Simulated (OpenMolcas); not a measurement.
# C2H3FO (acetyl fluoride): MP2/ANO-RCC-VDZ (DKH2)

Aim: the energy change on altering one bond length of C2H3FO (acetyl fluoride) at MP2/ANO-RCC-VDZ (DKH2), from 2 runs. 

The calculation is run with OpenMolcas 26.06.

5 further runs of the same task are left out: 5 set aside as unsound or not needed.

## Step 1: Starting point

C2H3FO has 7 atoms, charge 0, and is taken as a singlet. SMILES: `CC(=O)F`. The shape is that of a PBE0-D4/def2-TZVP optimisation.

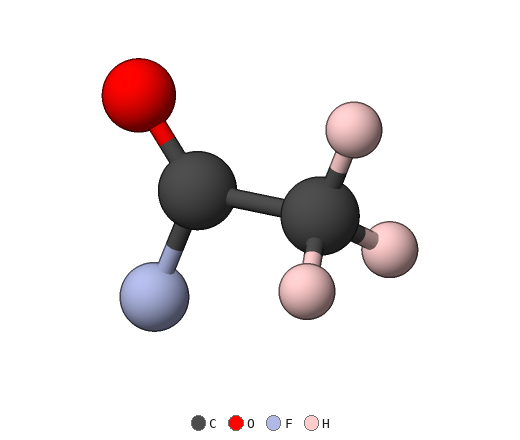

The structure, seen from a chosen angle (carbon dark grey, oxygen red, fluorine light blue, hydrogen pink).

## Step 2: A single-point energy at MP2/ANO-RCC-VDZ (DKH2)

The input, input.xyz:

```xyz
7

C      0.485310     0.015050     0.443640
C     -0.694890    -0.034350    -0.460580
O     -1.835410    -0.165690    -0.191770
F     -0.310690     0.097630    -1.749400
H      0.165320    -0.091900     1.476660
H      1.180650    -0.783140     0.176830
H      1.009710     0.962410     0.304610
```

The input, job.input:

```
>>> EXPORT MOLCAS_PRINT=2
&GATEWAY
COORD = input.xyz
BASIS = ANO-RCC-VDZ
GROUP = NoSym
&SEWARD
&SCF
PRORBITALS = 1 1
&MBPT2
FROZEN = 0
```

On the command line:

```console
$ export MOLCAS_MEM=1860
$ pymolcas job.input > job.log
```

Log, cut to the lines that bear on the results:

```text
--- Start Module: gateway ---
[...]
--- Stop Module: gateway /rc=_RC_ALL_IS_WELL_ ---
[...]
      Basis functions           42
[...]
--- Start Module: scf ---
[...]
       Convergence after  12 Iterations
[...]
::    Total SCF energy                               -251.9333729788
[...]
      Total spin, S                                     0.0000000000
[...]
      Total electronic charge=   32.000000
      Total            charge=   -0.000000
[...]
      Dipole Moment (debye):
      Origin of the operator (angstrom)=   -0.5708   -0.0151   -0.5568
                   X=  3.1650E+00               Y=  1.5868E-01               Z=  2.0657E+00           Total=  3.7828E+00
      Quadrupole Moment (debye*angstrom):
[...]
--- Stop Module: scf /rc=_RC_ALL_IS_WELL_ ---
--- Start Module: mbpt2 ---
[...]
WARNING!
Default frozen orbitals as non valence orbitals is overwritten by user input.
Default values:   4
[...]
       Reference weight ( Cref**2 )         =        0.86923
::    Total MBPT2 energy                             -252.3557474875
[...]
      Total MBPT2 calculations                           0.05      0.07
--- Stop Module: mbpt2 /rc=_RC_ALL_IS_WELL_ ---
[...]
```

It took 3.3 s on 1 thread of Arm Neoverse V1, shared host; peak memory 0.38 GiB.

## Step 3: The distorted shape at the same level

The input, input.xyz:

```xyz
7

C     -0.039087    -0.932305     0.582669
C     -1.219287    -0.981705    -0.321551
O     -2.359807    -1.113045    -0.052741
F     -0.835087    -0.849725    -1.610371
H     -0.359077    -1.039255     1.615689
H      0.656253    -1.730495     0.315859
H      1.009710     0.962410     0.304610
```

The input, job.input:

```
>>> EXPORT MOLCAS_PRINT=2
&GATEWAY
Coord = input.xyz
Basis = ANO-RCC-VDZ
Group = NoSym
&SEWARD
&SCF
PrOrbitals = 1 1
&MBPT2
Frozen = 0
```

On the command line:

```console
$ export MOLCAS_MEM=1860
$ pymolcas job.input > job.log
```

Log, cut to the lines that bear on the results:

```text
--- Start Module: gateway ---
[...]
--- Stop Module: gateway /rc=_RC_ALL_IS_WELL_ ---
[...]
      Basis functions           42
[...]
--- Start Module: scf ---
[...]
       Convergence after  14 Iterations
[...]
::    Total SCF energy                               -251.7502322953
[...]
      Total spin, S                                     0.0000000000
[...]
      Total electronic charge=   32.000000
      Total            charge=   -0.000000
[...]
      Dipole Moment (debye):
      Origin of the operator (angstrom)=   -1.0867   -0.9471   -0.4201
                   X=  2.7290E+00               Y= -4.1607E-01               Z=  2.0634E+00           Total=  3.4465E+00
      Quadrupole Moment (debye*angstrom):
[...]
--- Stop Module: scf /rc=_RC_ALL_IS_WELL_ ---
--- Start Module: mbpt2 ---
[...]
WARNING!
Default frozen orbitals as non valence orbitals is overwritten by user input.
Default values:   4
[...]
       Reference weight ( Cref**2 )         =        0.84057
::    Total MBPT2 energy                             -252.2011731207
[...]
      Total MBPT2 calculations                           0.06      0.07
--- Stop Module: mbpt2 /rc=_RC_ALL_IS_WELL_ ---
[...]
```

Wall time 3.3 s (1 thread of Arm Neoverse V1, shared host); peak memory 0.38 GiB.

## Step 4: Results

Level: MP2/ANO-RCC-VDZ (DKH2).

| quantity | value |
| --- | --- |
| first shape: total energy | -252.35575 Eh |
| first shape: dipole moment (mean-field density) | 3.78 D |
| first shape: HOMO energy (Hartree–Fock orbitals) | -13.77 eV |
| first shape: LUMO energy (Hartree–Fock orbitals) | 2.05 eV |
| first shape: HOMO–LUMO gap (Hartree–Fock orbitals) | 15.82 eV |
| first shape: correlation energy | -422.4 mEh |
| distorted shape: total energy | -252.20117 Eh |
| distorted shape: dipole moment (mean-field density) | 3.45 D |
| distorted shape: HOMO energy (Hartree–Fock orbitals) | -11.17 eV |
| distorted shape: LUMO energy (Hartree–Fock orbitals) | -0.92 eV |
| distorted shape: HOMO–LUMO gap (Hartree–Fock orbitals) | 10.26 eV |
| distorted shape: correlation energy | -450.9 mEh |
| energy change with the C1–H7 bond stretched from 1.092 to 2.183 Å | 4.206 eV |

What this shows: One bond (distorted shape) is far stretched, which a spin-restricted single reference describes badly; perturbation theory on it can break down and give far too much correlation. With the C1–H7 bond stretched from 1.092 to 2.183 Å the energy rises by 4.21 eV (97 kcal/mol). The first shape isn't relaxed at this level, so the change isn't measured from a minimum. A restricted reference can't describe the breaking bond well at this length.
